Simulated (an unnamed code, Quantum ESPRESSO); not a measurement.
# Ca(111), 5 layers: vacuum level and surface dipole, part 2 of 6

Wanted: work functions and the surface dipole of Ca(111), 5 layers at several levels, with their cost.

Quantum ESPRESSO 7.5; plane-wave DFT, PBE, GBRV ultrasoft pseudopotentials; cross-check by the unnamed code with PAW datasets.

So far. Step 2 (Relaxing the ions): The relaxation lowers the energy by 1 meV an atom. On the free atoms the largest force ends at 0.025 eV/Å.

**3. Self-consistent run**

The work function is the vacuum level less the Fermi level, so the run needs a vacuum wide enough for a flat potential.

Input file scf.in:

```
&control
  prefix = 'scf'
  outdir = './out'
  pseudo_dir = './pseudo'
  calculation = 'scf'
  tprnfor = .true.
/
&system
  ibrav = 0
  nat = 5
  ntyp = 1
  ecutwfc = 40
  ecutrho = 200
  occupations = 'smearing'
  smearing = 'mv'
  degauss = 0.02
/
&electrons
  conv_thr = 1e-07
  mixing_beta = 0.4
  electron_maxstep = 120
  mixing_mode = 'local-TF'
/
ATOMIC_SPECIES
  Ca  40.0780  ca_pbe_v1.uspp.F.UPF
CELL_PARAMETERS angstrom
  3.94565583902094 0.00000000000000 0.00000000000000
  1.97282791951047 3.41703819118253 0.00000000000000
  0.00000000000000 0.00000000000000 28.88645800831245
ATOMIC_POSITIONS crystal
  Ca  0.666666666700 0.666666666700 0.279884490000
  Ca  0.000000000000 0.000000000000 0.388478543100
  Ca  0.333333333300 0.333333333300 0.500000000000
  Ca  0.666666666700 0.666666666700 0.611521456900
  Ca  0.000000000000 0.000000000000 0.720115510000
K_POINTS automatic
  6 6 1 0 0 0
```

The run is started by

```sh
$ OMP_NUM_THREADS=1 mpirun -n 4 pw.x -nk 2 -in scf.in > scf.out
```

The program printed:

```text
[banner, memory and clock lines left out]
Program PWSCF v.7.5 starts
[citation notice left out]

[...]
Message from routine setup:
[...]
bravais-lattice index     =            0
     lattice parameter (alat)  =       7.4562  a.u.
     unit-cell volume          =    2628.2092 (a.u.)^3
     number of atoms/cell      =            5
     number of atomic types    =            1
     number of electrons       =        50.00
     number of Kohn-Sham states=           30
     kinetic-energy cutoff     =      40.0000  Ry
     charge density cutoff     =     200.0000  Ry
     scf convergence threshold =      1.0E-07
     mixing beta               =       0.4000
     number of iterations used =            8  local-TF  mixing
     Exchange-correlation= SLA  PW   PBE  PBE
                           (   1   4   3   4   0   0   0)

[...]
PseudoPot. # 1 for Ca read from file:
     ./pseudo/ca_pbe_v1.uspp.F.UPF
     Pseudo is Ultrasoft + core correction, Zval = 10.0
     Generated by new atomic code, or converted to UPF format
     Using radial grid of  845 points,  6 beta functions with:
                l(1) =   0
                l(2) =   0
                l(3) =   1
                l(4) =   1
                l(5) =   2
                l(6) =   2
     Q(r) pseudized with  8 coefficients,  rinner =    1.500   1.500   1.500
                                                       1.500   1.500

     atomic species   valence    mass     pseudopotential
     Ca               10.00    40.07800     Ca( 1.00)

     12 Sym. Ops., with inversion, found ( 6 have fractional translation)

[...]
number of k points=     7  Marzari-Vanderbilt smearing, width (Ry)=  0.0200
[...]
Dense  grid:   125393 G-vectors     FFT dimensions: (  36,  36, 250)

     Smooth grid:    89313 G-vectors     FFT dimensions: (  30,  30, 225)

     Initial potential from superposition of free atoms

     starting charge      49.9727, renormalised to      50.0000

     negative rho (up, down):  1.949E-05 0.000E+00
     Starting wfcs are   50 randomized atomic wfcs

     Self-consistent Calculation

     iteration #  1     ecut=    40.00 Ry     beta= 0.40
     Davidson diagonalization with overlap
     ethr =  1.00E-02,  avg # of iterations =  2.9

     total energy              =    -374.54351635 Ry
     estimated scf accuracy    <       0.59180054 Ry

     iteration #  2     ecut=    40.00 Ry     beta= 0.40
[...]
total energy              =    -374.53961593 Ry
     estimated scf accuracy    <       0.47454732 Ry

     iteration #  3     ecut=    40.00 Ry     beta= 0.40
[...]
total energy              =    -374.56441631 Ry
     estimated scf accuracy    <       0.02373393 Ry

     iteration #  4     ecut=    40.00 Ry     beta= 0.40
[...]
total energy              =    -374.56711176 Ry
     estimated scf accuracy    <       0.02331631 Ry

     iteration #  5     ecut=    40.00 Ry     beta= 0.40
[...]
total energy              =    -374.56514301 Ry
     estimated scf accuracy    <       0.12906577 Ry

     iteration #  6     ecut=    40.00 Ry     beta= 0.40
[...]
total energy              =    -374.56774926 Ry
     estimated scf accuracy    <       0.01778181 Ry

[...]
iteration # 15     ecut=    40.00 Ry     beta= 0.40
[...]
negative rho (up, down):  1.556E-05 0.000E+00

[...]
total energy              =    -374.56675841 Ry
     estimated scf accuracy    <       0.00000352 Ry

     iteration # 16     ecut=    40.00 Ry     beta= 0.40
[...]
negative rho (up, down):  1.123E-05 0.000E+00

[...]
total energy              =    -374.56675859 Ry
     estimated scf accuracy    <       0.00000013 Ry

     iteration # 17     ecut=    40.00 Ry     beta= 0.40
[...]
negative rho (up, down):  1.765E-05 0.000E+00

[...]
total energy              =    -374.56675859 Ry
     estimated scf accuracy    <       0.00000021 Ry

     iteration # 18     ecut=    40.00 Ry     beta= 0.40
[...]
negative rho (up, down):  1.386E-05 0.000E+00

[...]
End of self-consistent calculation

          k = 0.0000 0.0000 0.0000 ( 11251 PWs)   bands (ev):

   -40.9918 -40.9918 -40.6306 -40.5930 -40.5925 -22.0281 -22.0280 -21.8905
   -21.8905 -21.8905 -21.8905 -21.6476 -21.5837 -21.5617 -21.5617 -21.5538
   -21.5238 -21.5238 -21.5228 -21.5228  -2.4218  -2.1033  -1.5138  -0.7489
     0.0302   1.3929   1.8075   2.2265   2.7110   3.2440

          k = 0.0000 0.1925 0.0000 ( 11287 PWs)   bands (ev):

   -40.9899 -40.9899 -40.6286 -40.5910 -40.5907 -22.0246 -22.0246 -21.9141
   -21.9141 -21.8962 -21.8962 -21.6409 -21.5951 -21.5713 -21.5678 -21.5584
   -21.5466 -21.5429 -21.5295 -21.5281  -2.0181  -1.7072  -1.1291  -0.3762
     0.4000   1.4797   1.9584   2.3363   2.7094   3.0575

[...]
the Fermi energy is     1.4901 ev

!    total energy              =    -374.56675861 Ry
     estimated scf accuracy    <       0.00000001 Ry
     smearing contrib. (-TS)   =      -0.00561913 Ry
     internal energy E=F+TS    =    -374.56113948 Ry

     The total energy is F=E-TS. E is the sum of the following terms:
     one-electron contribution =   -1436.90579852 Ry
     hartree contribution      =     713.32488139 Ry
     xc contribution           =     -58.80161290 Ry
     ewald contribution        =     407.82139055 Ry

     convergence has been achieved in  18 iterations

     negative rho (up, down):  1.386E-05 0.000E+00

     Forces acting on atoms (cartesian axes, Ry/au):

     atom    1 type  1   force =     0.00000000    0.00000000    0.00027901
     atom    2 type  1   force =    -0.00000000    0.00000000    0.00095939
     atom    3 type  1   force =     0.00000000    0.00000000    0.00000000
     atom    4 type  1   force =     0.00000000   -0.00000000   -0.00095939
     atom    5 type  1   force =     0.00000000    0.00000000   -0.00027901

     Total force =     0.001413     Total SCF correction =     0.000396
     SCF correction compared to forces is large: reduce conv_thr to get better values

[...]
```

Hardware: 4 MPI ranks of Arm Neoverse V2, shared host.

The run needed 18 iterations to bring the estimated error under 1e-07 Ry; the largest force on any atom, held or free, is 0.02 eV/Å.

**4. Potential by pp.x**

plot_num = 11 writes the bare and Hartree potential. It leaves out exchange and correlation, which fade slowly, so it flattens close to the surface.

Input file pot.in:

```
&inputpp
  prefix = 'scf'
  outdir = './out'
  filplot = 'pot.dat'
  plot_num = 11
/
```

The run is started by

```sh
$ OMP_NUM_THREADS=1 mpirun -n 4 pp.x -in pot.in > pot.out
```

The program printed:

```text
[banner, memory and clock lines left out]
Program POST-PROC v.7.5 starts

          URL

     ./out/scf.save/

     IMPORTANT: XC functional enforced from input :
     Exchange-correlation= PBE
                           (   1   4   3   4   0   0   0)
     Any further DFT definition will be discarded
     Please, verify this is what you really want

     negative rho (up, down):  1.386E-05 0.000E+00

     Calling punch_plot, plot_num =  11
     Writing data to file  pot.dat
     Message from routine chdens:
     namelist plot not found or invalid, exiting
```

This step gave:

```
work function of the upper face                                       : 2.958 eV
slope of the potential above                                          : 0.003075 eV/Å
upper vacuum line continued to the top atoms, over the Fermi level    : 2.942 eV
work function of the lower face                                       : 2.958 eV
slope of the potential below                                          : -0.002120 eV/Å
lower vacuum line continued to the bottom atoms, over the Fermi level : 2.947 eV
```

The potential energy, planar mean oscillates, so the rows of the table below give means over windows of 3.12 Å about each position, cut where the curve ends. Its maxima inside the range that stand out by 2 % of the span (Å: eV): 9.7: 1.46, 12.8: 1.68, 16.1: 1.68, 19.2: 1.46. Its minima: 8.1: -11.5, 11.2: -11.4, 14.4: -11.4, 17.7: -11.4, 20.8: -11.5.

Electrostatic potential energy of an electron; zero at the Fermi level. The potential energy, planar mean by z; means over each step:

```tsv
z (Å)	potential energy, planar mean (eV)
1.56	2.96
4.68	2.80
7.80	-3.62
10.92	-3.43
14.04	-3.39
17.16	-3.37
20.28	-3.59
23.40	2.29
26.52	2.96
```

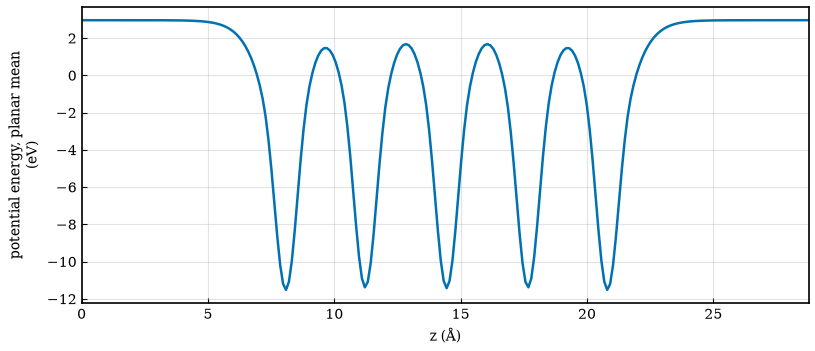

Potential energy, planar mean, plotted against z.

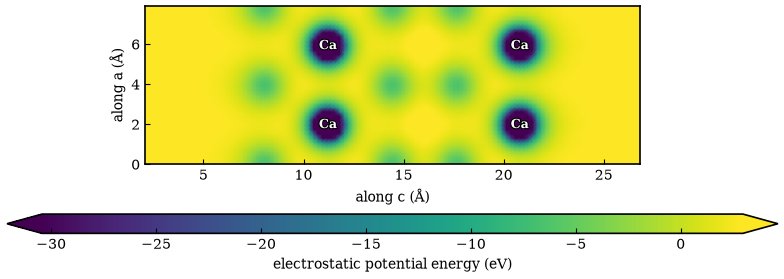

Electrostatic potential energy in the ca plane at fractional y = 0.000, with atoms of Ca within 0.2 Å of it. With pseudopotentials it is smooth inside the atoms' cores, unlike the true potential. The map starts off the cell's origin, so that atoms lie inside it. The far vacuum is left out of the map.

A straight line through the vacuum has a slope of 3 meV/Å; the tail of the density may enter that fit.

**5. Planar and running averages**

A running mean over one period damps the atomic wiggles and leaves the mean of this pseudopotential's potential.

Input file avg.in:

```
1
pot.dat
1.0
359
3
6.0879690881
```

The run is started by

```sh
$ OMP_NUM_THREADS=1 average.x < avg.in > avg.out
```

The program printed:

```text
[banner, memory and clock lines left out]
Program AVERAGE v.7.5 starts

          URL

     Reading header from file  pot.dat
     Reading data from file  pot.dat
     Output written to file avg.dat

[...]
```

Read from the output:

```
average.x's running mean inside the slab, on the run's own zero                  : -1.761 eV
mean potential by an exact Fourier window inside the slab, on the run's own zero : -1.761 eV
```

The potential energy (planar mean) oscillates, so the rows of the table below give means over windows of 3.14 Å about each position, cut where the curve ends. Its maxima inside the range that stand out by 2 % of the span (Å: eV): 9.7: 1.47, 12.8: 1.67, 16.1: 1.67, 19.2: 1.47. Its minima: 8.0: -11.5, 11.2: -11.3, 14.5: -11.4, 17.7: -11.3, 20.8: -11.5.

Electrostatic potential energy of an electron; zero at the Fermi level; window 3.2216 Å. Table of potential energy by z; means over each step:

```tsv
z (Å)	planar mean (eV)	running mean (eV)
1.57	2.96	2.96
4.71	2.79	2.46
7.85	-3.60	-2.90
10.99	-3.40	-3.36
14.13	-3.37	-3.25
17.27	-3.36	-3.29
20.41	-3.59	-3.40
23.55	2.44	1.66
26.69	2.96	2.95
```

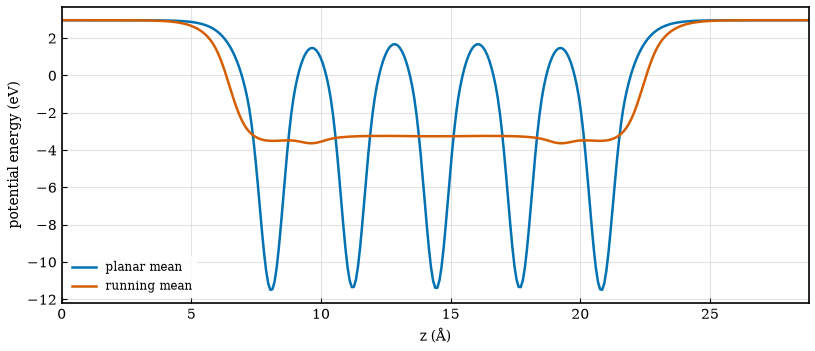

Potential energy, plotted against z.

Where the running mean is not flat inside, average.x's window, rounded to the grid, doesn't match the spacings there.

**6. Density by pp.x**

The density shows how far the electrons spill into the vacuum.

Input file rho.in:

```
&inputpp
  prefix = 'scf'
  outdir = './out'
  filplot = 'rho.dat'
  plot_num = 0
/
```

The run is started by

```sh
$ OMP_NUM_THREADS=1 mpirun -n 4 pp.x -in rho.in > rho.out
```

The program printed:

```text
[banner, memory and clock lines left out]
Program POST-PROC v.7.5 starts

          URL

     ./out/scf.save/

     IMPORTANT: XC functional enforced from input :
     Exchange-correlation= PBE
                           (   1   4   3   4   0   0   0)
     Any further DFT definition will be discarded
     Please, verify this is what you really want

     negative rho (up, down):  1.386E-05 0.000E+00

     Calling punch_plot, plot_num =   0
     Writing data to file  rho.dat
     Message from routine chdens:
     namelist plot not found or invalid, exiting
```

Numbers from this step:

| Quantity | Value |
| --- | --- |
| electrons by integration | 50.00 e |

The valence density, planar mean oscillates, so the rows of the table below give means over windows of 3.18 Å about each position, cut where the curve ends. Its maxima inside the range that stand out by 2 % of the span (Å: e/Å³): 8.1: 0.585, 11.2: 0.580, 14.4: 0.579, 17.7: 0.580, 20.8: 0.585. Its minima: 9.7: 0.0530, 12.8: 0.0504, 16.1: 0.0504, 19.2: 0.0530.

Mean over planes. The valence density, planar mean by z; means over each step:

```tsv
z (Å)	valence density, planar mean (e/Å³)
1.59	9.2e-6
4.77	0.00338
7.95	0.228
11.13	0.233
14.31	0.233
17.49	0.233
20.67	0.231
23.85	0.00508
27.03	1.6e-5
```

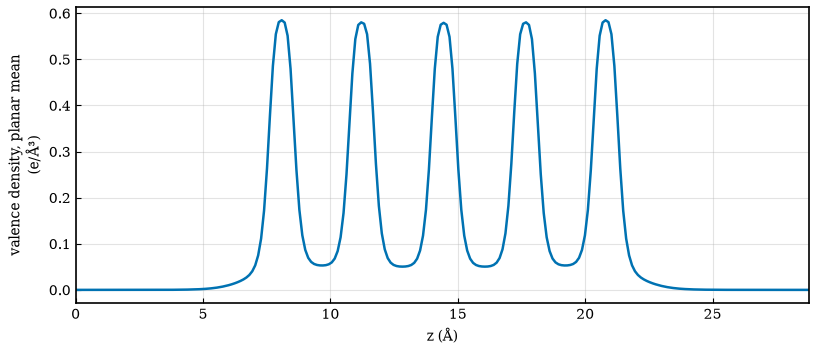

Valence density, planar mean against z.

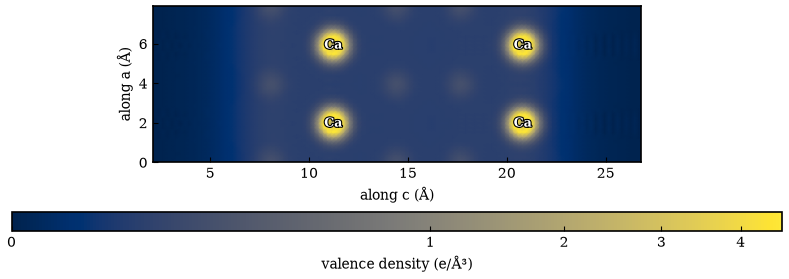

Valence density in the ca plane at fractional y = 0.000, with atoms of Ca within 0.2 Å of it. It is the smooth field of the valence electrons, not physical close to the nuclei. The map starts off the cell's origin, so that atoms lie inside it. The colour scale is stretched toward low values. The far vacuum is left out of the map.

The density integrates to 50.000 electrons, as the 50 of the input ask.

**7. Projected density of states**

projwfc.x splits the states by atom and orbital; the spilling says how much the atomic basis misses.

Input file pdos.in:

```
&projwfc
  prefix = 'scf'
  outdir = './out'
  filpdos = 'pdos'
  Emin = -6.51
  Emax = 5.49
  DeltaE = 0.1
  ngauss = 0
  degauss = 0.01
/
```

The run is started by

```sh
$ OMP_NUM_THREADS=1 mpirun -n 4 projwfc.x -in pdos.in > pdos.out
```

The program printed:

```text
[banner, memory and clock lines left out]
Program PROJWFC v.7.5 starts

          URL

     ./out/scf.save/

     IMPORTANT: XC functional enforced from input :
     Exchange-correlation= PBE
                           (   1   4   3   4   0   0   0)
     Any further DFT definition will be discarded
     Please, verify this is what you really want

     negative rho (up, down):  1.386E-05 0.000E+00

     Gaussian broadening (read from input): ngauss,degauss=   0    0.010000

     Calling projwave ....
     one sub-group per band group will be used

     linear algebra parallelized on   4 procs

  Problem Sizes
  natomwfc =           50
  nx       =           25
  nbnd     =           30
  nkstot   =            7
  npwx     =         2884
  nkb      =           90

     Atomic states used for projection
     (read from pseudopotential files):

     state #   1: atom   1 (Ca ), wfc  1 (l=0 m= 1)
     state #   2: atom   1 (Ca ), wfc  2 (l=1 m= 1)
     state #   3: atom   1 (Ca ), wfc  2 (l=1 m= 2)
     state #   4: atom   1 (Ca ), wfc  2 (l=1 m= 3)
     state #   5: atom   1 (Ca ), wfc  3 (l=0 m= 1)
     state #   6: atom   1 (Ca ), wfc  4 (l=2 m= 1)
     state #   7: atom   1 (Ca ), wfc  4 (l=2 m= 2)
     state #   8: atom   1 (Ca ), wfc  4 (l=2 m= 3)
     state #   9: atom   1 (Ca ), wfc  4 (l=2 m= 4)
     state #  10: atom   1 (Ca ), wfc  4 (l=2 m= 5)
     state #  11: atom   2 (Ca ), wfc  1 (l=0 m= 1)
     state #  12: atom   2 (Ca ), wfc  2 (l=1 m= 1)
     state #  13: atom   2 (Ca ), wfc  2 (l=1 m= 2)
     state #  14: atom   2 (Ca ), wfc  2 (l=1 m= 3)
     state #  15: atom   2 (Ca ), wfc  3 (l=0 m= 1)
     state #  16: atom   2 (Ca ), wfc  4 (l=2 m= 1)
     state #  17: atom   2 (Ca ), wfc  4 (l=2 m= 2)
     state #  18: atom   2 (Ca ), wfc  4 (l=2 m= 3)
     state #  19: atom   2 (Ca ), wfc  4 (l=2 m= 4)
     state #  20: atom   2 (Ca ), wfc  4 (l=2 m= 5)
     state #  21: atom   3 (Ca ), wfc  1 (l=0 m= 1)
     state #  22: atom   3 (Ca ), wfc  2 (l=1 m= 1)
     state #  23: atom   3 (Ca ), wfc  2 (l=1 m= 2)
     state #  24: atom   3 (Ca ), wfc  2 (l=1 m= 3)
     state #  25: atom   3 (Ca ), wfc  3 (l=0 m= 1)
     state #  26: atom   3 (Ca ), wfc  4 (l=2 m= 1)
     state #  27: atom   3 (Ca ), wfc  4 (l=2 m= 2)
     state #  28: atom   3 (Ca ), wfc  4 (l=2 m= 3)
     state #  29: atom   3 (Ca ), wfc  4 (l=2 m= 4)
     state #  30: atom   3 (Ca ), wfc  4 (l=2 m= 5)
     state #  31: atom   4 (Ca ), wfc  1 (l=0 m= 1)
     state #  32: atom   4 (Ca ), wfc  2 (l=1 m= 1)
     state #  33: atom   4 (Ca ), wfc  2 (l=1 m= 2)
     state #  34: atom   4 (Ca ), wfc  2 (l=1 m= 3)
     state #  35: atom   4 (Ca ), wfc  3 (l=0 m= 1)
     state #  36: atom   4 (Ca ), wfc  4 (l=2 m= 1)
     state #  37: atom   4 (Ca ), wfc  4 (l=2 m= 2)
     state #  38: atom   4 (Ca ), wfc  4 (l=2 m= 3)
     state #  39: atom   4 (Ca ), wfc  4 (l=2 m= 4)
     state #  40: atom   4 (Ca ), wfc  4 (l=2 m= 5)
     state #  41: atom   5 (Ca ), wfc  1 (l=0 m= 1)
     state #  42: atom   5 (Ca ), wfc  2 (l=1 m= 1)
     state #  43: atom   5 (Ca ), wfc  2 (l=1 m= 2)
     state #  44: atom   5 (Ca ), wfc  2 (l=1 m= 3)
     state #  45: atom   5 (Ca ), wfc  3 (l=0 m= 1)
     state #  46: atom   5 (Ca ), wfc  4 (l=2 m= 1)
     state #  47: atom   5 (Ca ), wfc  4 (l=2 m= 2)
     state #  48: atom   5 (Ca ), wfc  4 (l=2 m= 3)
     state #  49: atom   5 (Ca ), wfc  4 (l=2 m= 4)
     state #  50: atom   5 (Ca ), wfc  4 (l=2 m= 5)

[... projections of each state ...]
Lowdin Charges:

     Atom #   1: total charge =   9.8007, s =  3.1643,
     Atom #   1: total charge =   9.8007, p =  5.9910, pz=  1.9972, px=  1.9969, py=  1.9969,
     Atom #   1: total charge =   9.8007, d =  0.6454, dz2=  0.0897, dxz=  0.1035, dyz=  0.1035, dx2-y2=  0.1743, dxy=  0.1743,
     Atom #   2: total charge =   9.8703, s =  3.0783,
     Atom #   2: total charge =   9.8703, p =  5.9893, pz=  1.9963, px=  1.9965, py=  1.9965,
     Atom #   2: total charge =   9.8703, d =  0.8028, dz2=  0.1465, dxz=  0.1728, dyz=  0.1728, dx2-y2=  0.1553, dxy=  0.1553,
     Atom #   3: total charge =   9.8472, s =  3.0764,
     Atom #   3: total charge =   9.8472, p =  5.9896, pz=  1.9965, px=  1.9966, py=  1.9966,
     Atom #   3: total charge =   9.8472, d =  0.7813, dz2=  0.1317, dxz=  0.1769, dyz=  0.1769, dx2-y2=  0.1479, dxy=  0.1479,
     Atom #   4: total charge =   9.8703, s =  3.0783,
     Atom #   4: total charge =   9.8703, p =  5.9893, pz=  1.9963, px=  1.9965, py=  1.9965,
     Atom #   4: total charge =   9.8703, d =  0.8028, dz2=  0.1465, dxz=  0.1728, dyz=  0.1728, dx2-y2=  0.1553, dxy=  0.1553,
     Atom #   5: total charge =   9.8007, s =  3.1643,
     Atom #   5: total charge =   9.8007, p =  5.9910, pz=  1.9972, px=  1.9969, py=  1.9969,
     Atom #   5: total charge =   9.8007, d =  0.6454, dz2=  0.0897, dxz=  0.1035, dyz=  0.1035, dx2-y2=  0.1743, dxy=  0.1743,
     Spilling Parameter:   0.0162
```

Read from the output:

* spilling of the projection: 0.0162

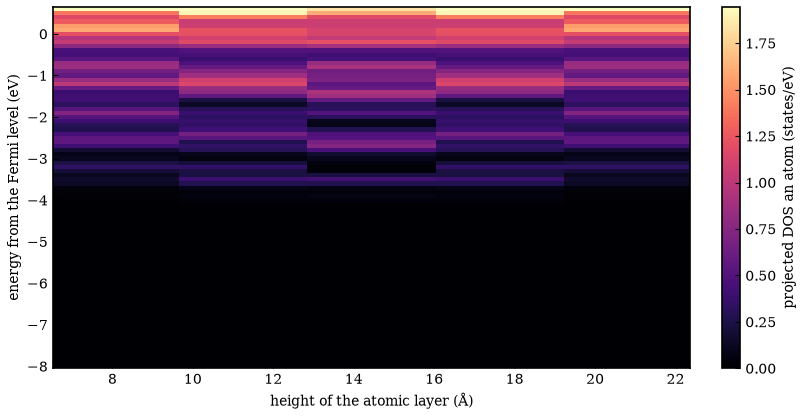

Projected DOS an atom over height of the atomic layer and energy from the Fermi level. Columns are the atomic layers from the bottom up.

The atomic orbitals miss 1.6 % of the occupied states; for empty states the projections can miss much more.

(Continued in part 3 of 6.)

[Logs are printed without paths, hosts, clocks, repeated set-up lines and the standing remarks that a program may print on its own settings, such as how far it seeks lower states.]

[Hosts, paths, dates, database ids (printed as entryN), source tags and the programs' standing remarks are cut or masked in the printed files.]

[Maps of the electrostatic potential energy from the unnamed code leave out the sawtooth potential of an applied field or a dipole correction, so their vacuum need not be flat; planar profiles and work functions include it.]
